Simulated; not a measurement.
# Molecular dynamics of CH5NSi2 (part 5 of 5)

The same run, continued: CH5NSi2, SMILES N=C=[SiH][SiH3]; RKS PBE-D4/6-31G. It belongs to a series of runs on one base structure; here: dynamics from the start.

Geometry of the input (Å):
```
N  1.6895  1.0489  -1.7171
C  0.8275  1.0247  -0.8653
Si -0.0878  1.2458  0.7433
Si -0.6593  -1.0768  1.0172
H  1.8849  0.7066  -2.6523
H  -1.3427  1.8736  0.1041
H  -1.5600  -1.6766  -0.0498
H  0.6110  -1.9058  1.0692
H  -1.3630  -1.2405  2.3508
```

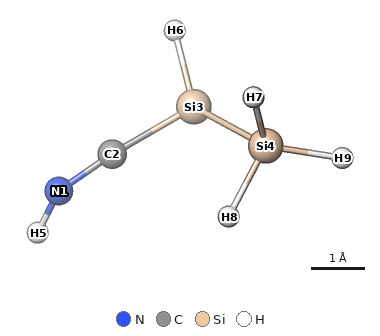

Figure 1. The geometry at step 135 of the log (ball-and-stick view, seen at a tilt; atoms are numbered from 1 in the order of the input).

**Trajectory as extended XYZ, continued**
```
9
Properties=species:S:1:pos:R:3:forces:R:3 step=119 time_fs=119.0 energy=-18347.15487 temperature=250.0
N     1.7992    0.9045   -2.0204   -0.3071   0.1167   1.8329
C     1.0421    0.9684   -1.0232    1.8076  -0.2276  -2.1253
Si    0.1506    1.1594    0.5544   -0.0528   0.5263  -0.0725
Si   -0.5433   -1.0300    1.0870   -0.7097  -0.7445  -1.2489
H     2.8447    1.0576   -2.1310   -1.3331  -0.0622   0.1865
H    -0.8439    2.2202    0.0519   -0.0948  -0.2191   0.2531
H    -1.8067   -1.7406    0.4675    0.4453   0.6432   0.2917
H     0.5626   -1.8802    0.5020    0.2293  -0.0216   0.1429
H    -0.6126   -1.2471    2.5408    0.0152  -0.0112   0.7396
9
Properties=species:S:1:pos:R:3:forces:R:3 step=120 time_fs=120.0 energy=-18347.16885 temperature=231.6
N     1.8027    0.9050   -2.0214   -1.2016   0.0049   2.2388
C     1.0387    0.9697   -1.0206    2.2408  -0.2577  -2.6261
Si    0.1503    1.1613    0.5516   -0.0972   0.4892   0.0570
Si   -0.5442   -1.0340    1.0894   -0.7910  -0.4445  -0.6657
H     2.8326    1.0346   -2.1474   -0.8157   0.0599   0.1924
H    -0.8361    2.2286    0.0525   -0.1166  -0.2040   0.2529
H    -1.8018   -1.7116    0.4552    0.3247   0.5288   0.2913
H     0.5537   -1.8538    0.4914    0.4351  -0.2190   0.0508
H    -0.6038   -1.2555    2.5715    0.0217   0.0425   0.2086
9
Properties=species:S:1:pos:R:3:forces:R:3 step=122 time_fs=122.0 energy=-18347.14214 temperature=201.1
N     1.8072    0.9059   -2.0186   -3.0043  -0.2170   2.6493
C     1.0379    0.9718   -1.0194    2.4462  -0.2765  -2.9042
Si    0.1486    1.1661    0.5465   -0.0656   0.3424   0.2609
Si   -0.5477   -1.0431    1.0948   -0.5317   0.0929   0.3900
H     2.7964    0.9905   -2.1697    0.8041   0.2776  -0.0117
H    -0.8233    2.2402    0.0577   -0.1935  -0.1343   0.2134
H    -1.7848   -1.6496    0.4461   -0.1045   0.2100   0.1561
H     0.5503   -1.8140    0.4730    0.6256  -0.4412  -0.0416
H    -0.5898   -1.2765    2.6360    0.0238   0.1462  -0.7123
9
Properties=species:S:1:pos:R:3:forces:R:3 step=124 time_fs=124.0 energy=-18347.14664 temperature=235.2
N     1.8030    0.9040   -2.0102   -2.3652  -0.2907   1.7625
C     1.0442    0.9738   -1.0264    1.5412  -0.1950  -1.8474
Si    0.1456    1.1706    0.5408    0.0357   0.2524   0.3027
Si   -0.5513   -1.0520    1.1001    0.0334   0.4883   0.8491
H     2.7865    0.9559   -2.1829    0.9582   0.2839  -0.0875
H    -0.8182    2.2602    0.0746   -0.1925  -0.1484   0.1725
H    -1.7829   -1.5804    0.4527   -0.5244  -0.1068  -0.0389
H     0.5635   -1.7824    0.4492    0.5045  -0.4726  -0.0099
H    -0.5735   -1.2968    2.6707    0.0090   0.1889  -1.1031
9
Properties=species:S:1:pos:R:3:forces:R:3 step=126 time_fs=126.0 energy=-18347.16681 temperature=254.1
N     1.7942    0.9003   -1.9993    0.8597  -0.3663  -0.5039
C     1.0575    0.9774   -1.0380   -0.2884  -0.0108   0.3726
Si    0.1423    1.1750    0.5355    0.1824   0.1745   0.2397
Si   -0.5569   -1.0617    1.1069    0.8748   0.5897   0.5723
H     2.8133    0.9370   -2.1880   -0.6305   0.2105   0.1561
H    -0.8217    2.2791    0.0962   -0.1490  -0.2059   0.1282
H    -1.7993   -1.5125    0.4653   -0.7741  -0.3253  -0.1727
H     0.5950   -1.7737    0.4148   -0.0497  -0.2371   0.2425
H    -0.5506   -1.3153    2.6689   -0.0252   0.1706  -1.0348
9
Properties=species:S:1:pos:R:3:forces:R:3 step=128 time_fs=128.0 energy=-18347.12298 temperature=206.5
N     1.7890    0.8949   -1.9898    2.7594  -0.4982  -2.3099
C     1.0668    0.9802   -1.0467   -1.8481   0.1833   2.2459
Si    0.1399    1.1790    0.5301    0.2869   0.0880   0.2397
Si   -0.5609   -1.0701    1.1139    1.1834   0.6084  -0.3739
H     2.8199    0.9260   -2.1899   -1.1194   0.1865   0.2166
H    -0.8269    2.2974    0.1286   -0.1070  -0.2555   0.0727
H    -1.8341   -1.4580    0.4716   -0.5878  -0.3568  -0.1117
H     0.6263   -1.7740    0.3906   -0.5279  -0.0428   0.4419
H    -0.5357   -1.3358    2.6257   -0.0395   0.0871  -0.4212
9
Properties=species:S:1:pos:R:3:forces:R:3 step=130 time_fs=130.0 energy=-18347.09127 temperature=157.5
N     1.7911    0.8870   -1.9837    2.0682  -0.5676  -2.5101
C     1.0711    0.9827   -1.0475   -2.3939   0.2746   2.7439
Si    0.1387    1.1849    0.5238    0.3242  -0.0679   0.3578
Si   -0.5637   -1.0765    1.1205    1.1273   0.7298  -1.4925
H     2.7909    0.9209   -2.1788    0.0450   0.1984  -0.0690
H    -0.8311    2.3126    0.1707   -0.1001  -0.2412  -0.0006
H    -1.8691   -1.4241    0.4754   -0.2622  -0.3197   0.0212
H     0.6435   -1.7712    0.3806   -0.7613   0.0318   0.4952
H    -0.5156   -1.3640    2.5735   -0.0471  -0.0382   0.4541
9
Properties=species:S:1:pos:R:3:forces:R:3 step=131 time_fs=131.0 energy=-18347.07583 temperature=137.4
N     1.7953    0.8823   -1.9825    1.1040  -0.5555  -2.0486
C     1.0721    0.9828   -1.0446   -2.1689   0.2635   2.4016
Si    0.1379    1.1882    0.5209    0.3606  -0.2107   0.4496
Si   -0.5651   -1.0792    1.1230    1.0267   0.7972  -1.8888
H     2.7779    0.9223   -2.1772    0.7768   0.2140  -0.2132
H    -0.8301    2.3150    0.1920   -0.1503  -0.1686  -0.0484
H    -1.8857   -1.4150    0.4803   -0.1098  -0.2904   0.0769
H     0.6441   -1.7709    0.3782   -0.8006   0.0384   0.4876
H    -0.5102   -1.3801    2.5556   -0.0385  -0.0879   0.7833
9
Properties=species:S:1:pos:R:3:forces:R:3 step=133 time_fs=133.0 energy=-18347.09583 temperature=172.8
N     1.8043    0.8721   -1.9817   -0.2004  -0.4409  -0.8425
C     1.0703    0.9824   -1.0324   -1.0156   0.1707   0.9937
Si    0.1376    1.1951    0.5162    0.3340  -0.4675   0.6860
Si   -0.5650   -1.0841    1.1251    0.6883   0.9040  -2.0659
H     2.7802    0.9268   -2.1836    1.0023   0.2217  -0.1629
H    -0.8232    2.3259    0.2362   -0.2331  -0.0483  -0.1140
H    -1.9119   -1.4060    0.4910    0.1323  -0.2223   0.1575
H     0.6251   -1.7750    0.3780   -0.6840  -0.0210   0.3837
H    -0.5077   -1.4166    2.5422   -0.0237  -0.0963   0.9644
9
Properties=species:S:1:pos:R:3:forces:R:3 step=135 time_fs=135.0 energy=-18347.14272 temperature=242.1
N     1.8153    0.8618   -1.9806   -0.2945  -0.2289   0.2145
C     1.0615    0.9831   -1.0182    0.5789   0.0268  -0.7934
Si    0.1395    1.2004    0.5120    0.0666  -0.5172   0.9704
Si   -0.5631   -1.0890    1.1213    0.1256   0.9813  -1.2284
H     2.8219    0.9216   -2.1880   -0.3121   0.1651   0.2893
H    -0.8260    2.3430    0.2825   -0.1672  -0.0976  -0.1204
H    -1.9273   -1.4025    0.5037    0.2204  -0.1571   0.1704
H     0.5689   -1.7889    0.3832   -0.2049  -0.2496   0.0930
H    -0.5202   -1.4595    2.5613   -0.0129   0.0772   0.4047
9
Properties=species:S:1:pos:R:3:forces:R:3 step=137 time_fs=137.0 energy=-18347.09907 temperature=151.1
N     1.8245    0.8502   -1.9781   -0.4371  -0.0903   0.8510
C     1.0551    0.9823   -1.0089    1.5494  -0.0596  -1.8767
Si    0.1418    1.2042    0.5085   -0.1383  -0.5897   1.1984
Si   -0.5605   -1.0939    1.1161   -0.3486   1.1791  -0.2696
H     2.8532    0.9134   -2.1762   -1.0013   0.1334   0.5153
H    -0.8351    2.3481    0.3292   -0.1163  -0.1163  -0.1466
H    -1.9267   -1.4068    0.5220    0.0995  -0.1239   0.0987
H     0.5097   -1.8073    0.3873    0.3671  -0.5599  -0.2413
H    -0.5378   -1.4786    2.5874    0.0254   0.2272  -0.1291
9
Properties=species:S:1:pos:R:3:forces:R:3 step=139 time_fs=139.0 energy=-18347.07849 temperature=117.2
N     1.8312    0.8401   -1.9724   -0.9287  -0.0696   1.0000
C     1.0553    0.9819   -1.0081    1.5519  -0.0676  -1.9176
Si    0.1441    1.2072    0.5052   -0.1552  -0.7055   1.2597
Si   -0.5595   -1.0985    1.1117   -0.6815   1.4628   0.3217
H     2.8507    0.9111   -2.1410   -0.4904   0.1412   0.3631
H    -0.8365    2.3492    0.3573   -0.1255  -0.0917  -0.1758
H    -1.9161   -1.4120    0.5253   -0.0946  -0.1076   0.0391
H     0.4558   -1.8331    0.3905    0.8711  -0.8486  -0.5395
H    -0.5523   -1.4851    2.5985    0.0528   0.2866  -0.3507
9
Properties=species:S:1:pos:R:3:forces:R:3 step=141 time_fs=141.0 energy=-18347.11746 temperature=146.0
N     1.8329    0.8314   -1.9622   -0.8488  -0.2010   0.3471
C     1.0624    0.9783   -1.0137    0.4669   0.0926  -0.8029
Si    0.1458    1.2108    0.5054   -0.0488  -0.7852   1.1156
Si   -0.5591   -1.1023    1.1075   -0.6557   1.4951   0.2435
H     2.8373    0.9128   -2.0829    0.3869   0.1615   0.0639
H    -0.8444    2.3492    0.3718   -0.0944  -0.1226  -0.2057
H    -1.9176   -1.4106    0.5283   -0.1454  -0.0913   0.0256
H     0.4304   -1.8704    0.3828    0.8672  -0.8090  -0.5196
H    -0.5597   -1.4822    2.5903    0.0719   0.2599  -0.2676
9
Properties=species:S:1:pos:R:3:forces:R:3 step=143 time_fs=143.0 energy=-18347.15760 temperature=145.5
N     1.8332    0.8239   -1.9538   -0.1230  -0.3645  -0.6796
C     1.0720    0.9774   -1.0225   -0.9908   0.2986   0.6899
Si    0.1489    1.2137    0.5083    0.0289  -0.7466   0.8766
Si   -0.5595   -1.1017    1.1035   -0.3520   1.0650  -0.6110
H     2.8315    0.9124   -2.0190    0.9494   0.1606  -0.1739
H    -0.8569    2.3515    0.3767    0.0074  -0.2310  -0.2176
H    -1.9395   -1.4172    0.5304    0.1141  -0.0194   0.1168
H     0.4401   -1.9189    0.3544    0.2725  -0.3103  -0.0713
H    -0.5624   -1.4593    2.5689    0.0936   0.1475   0.0701
9
Properties=species:S:1:pos:R:3:forces:R:3 step=144 time_fs=144.0 energy=-18347.15610 temperature=125.7
N     1.8343    0.8213   -1.9497    0.4836  -0.3980  -1.0900
C     1.0747    0.9786   -1.0255   -1.4786   0.3685   1.2049
Si    0.1508    1.2151    0.5099    0.0520  -0.7333   0.7995
Si   -0.5594   -1.1015    1.1021   -0.1410   0.8338  -1.0715
H     2.8375    0.9141   -1.9951    0.7897   0.1304  -0.2145
H    -0.8627    2.3493    0.3754    0.0323  -0.2582  -0.2181
H    -1.9489   -1.4164    0.5320    0.2128   0.0018   0.1524
H     0.4495   -1.9455    0.3355   -0.0512  -0.0276   0.1796
H    -0.5597   -1.4460    2.5587    0.1004   0.0826   0.2578
9
Properties=species:S:1:pos:R:3:forces:R:3 step=146 time_fs=146.0 energy=-18347.13184 temperature=121.6
N     1.8374    0.8173   -1.9458    1.7156  -0.3127  -1.2850
C     1.0760    0.9783   -1.0259   -1.6671   0.4015   1.4215
Si    0.1539    1.2156    0.5140    0.0045  -0.6630   0.7097
Si   -0.5572   -1.1015    1.0959    0.1672   0.4084  -1.6583
H     2.8672    0.9218   -1.9622   -0.2578   0.0193  -0.2055
H    -0.8776    2.3425    0.3677    0.1039  -0.3338  -0.2016
H    -1.9647   -1.4177    0.5439    0.3461   0.0384   0.1775
H     0.4652   -2.0012    0.2990   -0.5307   0.4361   0.5556
H    -0.5490   -1.4316    2.5426    0.1184   0.0057   0.4861
9
Properties=species:S:1:pos:R:3:forces:R:3 step=148 time_fs=148.0 energy=-18347.12535 temperature=160.4
N     1.8425    0.8129   -1.9452    1.3986  -0.1733  -0.7022
C     1.0709    0.9771   -1.0234   -1.1252   0.3076   0.8060
Si    0.1547    1.2168    0.5192   -0.0052  -0.6854   0.6743
Si   -0.5531   -1.1018    1.0855    0.3146   0.0448  -1.5692
H     2.8769    0.9303   -1.9479   -0.4540  -0.0138  -0.1960
H    -0.8969    2.3230    0.3682    0.0989  -0.3102  -0.2041
H    -1.9715   -1.4289    0.5585    0.3813   0.0816   0.1784
H     0.4618   -2.0537    0.2705   -0.7264   0.7173   0.7389
H    -0.5269   -1.4242    2.5464    0.1175   0.0314   0.2739
9
Properties=species:S:1:pos:R:3:forces:R:3 step=150 time_fs=150.0 energy=-18347.16797 temperature=223.4
N     1.8517    0.8091   -1.9454   -0.3423   0.0112   0.5376
C     1.0616    0.9811   -1.0144    0.0957   0.0542  -0.5668
Si    0.1556    1.2164    0.5278    0.0277  -0.7979   0.7028
Si   -0.5487   -1.1013    1.0736    0.4304  -0.1370  -1.0089
H     2.8684    0.9430   -1.9393    0.1515   0.0477  -0.1611
H    -0.9151    2.2869    0.3766   -0.0147  -0.1591  -0.2156
H    -1.9611   -1.4383    0.5708    0.2134   0.1019   0.1471
H     0.4271   -2.0964    0.2725   -0.6207   0.7805   0.6795
H    -0.4885   -1.4140    2.5606    0.0590   0.0985  -0.1145
```

Timing: the PBE-D4/6-31G dynamics run behind this (9 atoms in its input) took 4.9 min of wall time on one thread of Arm Neoverse V2, with a peak memory of 0.1 GiB. Command: `dft run input.yaml --threads 1 --pin off --max-ram 2048MiB --backend cpu --events-out ev --progress --plain --runs-dir out`. The host was shared, and the program was a development build.
